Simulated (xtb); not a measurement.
**CH4ClGeS− (SMILES C[S][GeH-][Cl]) at GFN0-xTB**

What is the vertical singlet–triplet gap of CH4ClGeS− at GFN0-xTB? 

The calculation is run with xtb 6.7.1.

2 further runs of the same task are left out: 2 set aside as unsound or not needed.

## (1) Starting point

The species is CH4ClGeS− (8 atoms), meant as a singlet with charge -1. SMILES: `C[S][GeH-][Cl]`. Geometry: a GFN2-xTB relaxation, a rough one for these elements and not checked as a minimum. This is one conformer, not always the lowest.

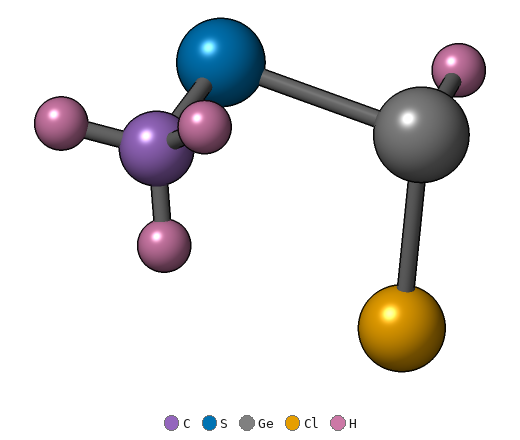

Viewed from a chosen angle; carbon purple, sulfur blue, germanium grey, chlorine amber, hydrogen pink.

## (2) Energy and gradient at GFN0-xTB

Contents of struc.xyz:

```xyz
8

C      0.61050     1.18311    -0.41325
S      0.39705     0.29167     1.16079
Ge    -1.41761    -1.02427     0.43256
Cl    -0.29410    -2.58381    -0.86758
H     -0.31731     1.68186    -0.69419
H      0.89814     0.48016    -1.19280
H      1.39617     1.92173    -0.27675
H     -1.27285    -1.95044     1.85122
```

Run with:

```bash
xtb struc.xyz --grad --gfn 0 --chrg -1 -u 0 > struc.out 2> xtb.err
```

What it wrote, cut to the lines that bear on the results:

```text
* xtb version 6.7.1
[...]
          :  # basis functions                  42          :
[...]
          :  # electrons                        26          :
[...]
 Zeroth order Hamiltonian       ...        0 min,  0.000 sec ( 11.108%)
[...]
         ::                     SUMMARY                     ::
         :::::::::::::::::::::::::::::::::::::::::::::::::::::
         :: total energy             -15.405144494667 Eh    ::
         :: gradient norm              0.030066619479 Eh/a0 ::
         :: HOMO-LUMO gap              4.238107262920 eV    ::
         ::.................................................::
         :: H0 energy                -14.263477403127 Eh    ::
         :: repulsion energy           0.068815512136 Eh    ::
         :: electrostat energy        -1.207884832083 Eh    ::
         :: -> Gsolv                   0.000000000000 Eh    ::
         ::    -> Gsasa                0.000000000000 Eh    ::
         ::    -> Gshift               0.000000000000 Eh    ::
         :: dispersion energy         -0.002597771593 Eh    ::
         :: short-range corr.          0.000000000000 Eh    ::
         :: add. restraining           0.000000000000 Eh    ::
         :: total charge              -1.000000000000 e     ::
         :::::::::::::::::::::::::::::::::::::::::::::::::::::
[...]
        13        2.0000           -0.3959346             -10.7739 (HOMO)
        14                         -0.2401871              -6.5358 (LUMO)
[...]
     #   Z          covCN         q      C6AA      α(0)
     1   6 C        3.745    -0.341    31.052     8.044
     2  16 S        1.830    -0.315   151.971    20.785
     3  32 Ge       2.455     0.440   231.525    29.820
     4  17 Cl       0.787    -0.574   116.104    16.470
     5   1 H        0.925    -0.016     3.361     2.867
     6   1 H        0.925     0.034     2.535     2.490
     7   1 H        0.925    -0.000     3.064     2.737
     8   1 H        0.805    -0.227    13.306     5.730
[...]
     #   Z sym  total        # sym  WBO       # sym  WBO       # sym  WBO
 ---------------------------------------------------------------------------
     1   6 C    3.965 --     2 S    0.984     7 H    0.979     6 H    0.971
                             5 H    0.968
     2  16 S    2.104 --     3 Ge   1.060     1 C    0.984
     3  32 Ge   3.104 --     2 S    1.060     4 Cl   1.051     8 H    0.906
     4  17 Cl   1.109 --     3 Ge   1.051
     5   1 H    0.982 --     1 C    0.968
     6   1 H    0.984 --     1 C    0.971
     7   1 H    0.985 --     1 C    0.979
     8   1 H    0.939 --     3 Ge   0.906
 ---------------------------------------------------------------------------
[...]
          | TOTAL ENERGY              -15.405144494667 Eh   |
          | GRADIENT NORM               0.030066619479 Eh/α |
          | HOMO-LUMO GAP               4.238107262920 eV   |
           -------------------------------------------------
[...]
```

Standard error:

```text
normal termination of xtb
```

It took 0.043 s on 1 thread of Intel Xeon Platinum 8259CL at 2.50GHz (Skylake/Cascade Lake), shared host.

## (3) The triplet at the same level

Contents of input.xyz:

```xyz
8
CH4ClGeS
C      0.610500     1.183110    -0.413250
S      0.397050     0.291670     1.160790
Ge    -1.417610    -1.024270     0.432560
Cl    -0.294100    -2.583810    -0.867580
H     -0.317310     1.681860    -0.694190
H      0.898140     0.480160    -1.192800
H      1.396170     1.921730    -0.276750
H     -1.272850    -1.950440     1.851220
```

Run with:

```bash
xtb input.xyz --json --gfn0 --grad --chrg -1 -u 2 --parallel 1 | tee run.log
```

What it wrote, cut to the lines that bear on the results:

```text
* xtb version 6.7.1
[...]
          :  # basis functions                  42          :
[...]
          :  # electrons                        26          :
[...]
 Zeroth order Hamiltonian       ...        0 min,  0.000 sec ( 11.395%)
[...]
         ::                     SUMMARY                     ::
         :::::::::::::::::::::::::::::::::::::::::::::::::::::
         :: total energy             -15.249397498040 Eh    ::
         :: gradient norm              0.051303515416 Eh/a0 ::
         :: HOMO-LUMO gap              0.640005114132 eV    ::
         ::.................................................::
         :: H0 energy                -14.107730406499 Eh    ::
         :: repulsion energy           0.068815512136 Eh    ::
         :: electrostat energy        -1.207884832083 Eh    ::
         :: -> Gsolv                   0.000000000000 Eh    ::
         ::    -> Gsasa                0.000000000000 Eh    ::
         ::    -> Gshift               0.000000000000 Eh    ::
         :: dispersion energy         -0.002597771593 Eh    ::
         :: short-range corr.          0.000000000000 Eh    ::
         :: add. restraining           0.000000000000 Eh    ::
         :: total charge              -1.000000000000 e     ::
         :::::::::::::::::::::::::::::::::::::::::::::::::::::
[...]
        14        1.0000           -0.2401871              -6.5358 (HOMO)
        15        0.0000           -0.2166673              -5.8958 (LUMO)
[...]
     #   Z          covCN         q      C6AA      α(0)
     1   6 C        3.745    -0.341    31.052     8.044
     2  16 S        1.830    -0.315   151.971    20.785
     3  32 Ge       2.455     0.440   231.525    29.820
     4  17 Cl       0.787    -0.574   116.104    16.470
     5   1 H        0.925    -0.016     3.361     2.867
     6   1 H        0.925     0.034     2.535     2.490
     7   1 H        0.925    -0.000     3.064     2.737
     8   1 H        0.805    -0.227    13.306     5.730
[...]
          | TOTAL ENERGY              -15.249397498040 Eh   |
          | GRADIENT NORM               0.051303515416 Eh/α |
          | HOMO-LUMO GAP               0.640005114132 eV   |
           -------------------------------------------------
[...]
```

Standard error:

```text
normal termination of xtb
```

Wall time 0.047 s (1 thread of Intel Xeon Platinum 8259CL at 2.50GHz (Skylake/Cascade Lake), shared host).

## (4) What came out

At GFN0-xTB:

| quantity | value |
| --- | --- |
| singlet: total energy | -15.40514 Eh |
| singlet: HOMO energy | -10.77 eV |
| singlet: LUMO energy | -6.54 eV |
| singlet: HOMO–LUMO gap | 4.24 eV |
| singlet: dispersion energy | -6.82 kJ/mol |
| singlet: largest force on an atom | 0.865 eV/Å |
| singlet: mean polarisability (D4 model) | 88.9 bohr³ |
| triplet: total energy | -15.24940 Eh |
| triplet: HOMO energy (partly filled) | -6.54 eV |
| triplet: LUMO energy | -5.90 eV |
| triplet: dispersion energy | -6.82 kJ/mol |
| triplet: largest force on an atom | 2.023 eV/Å |
| triplet: mean polarisability (D4 model) | 88.9 bohr³ |
| vertical energy of the triplet above the singlet | 4.238 eV |

**Reading.** The method runs without spin polarisation, so open shells lack the exchange term that lowers high spin: such gaps come out too high and can have the wrong sign. The largest force (singlet) is 0.87 eV/Å: the shape isn't a stationary point for this species at this level. At this shape the triplet lies 4.24 eV (98 kcal/mol) above the singlet. For an anion a state so high probably lies above electron detachment.
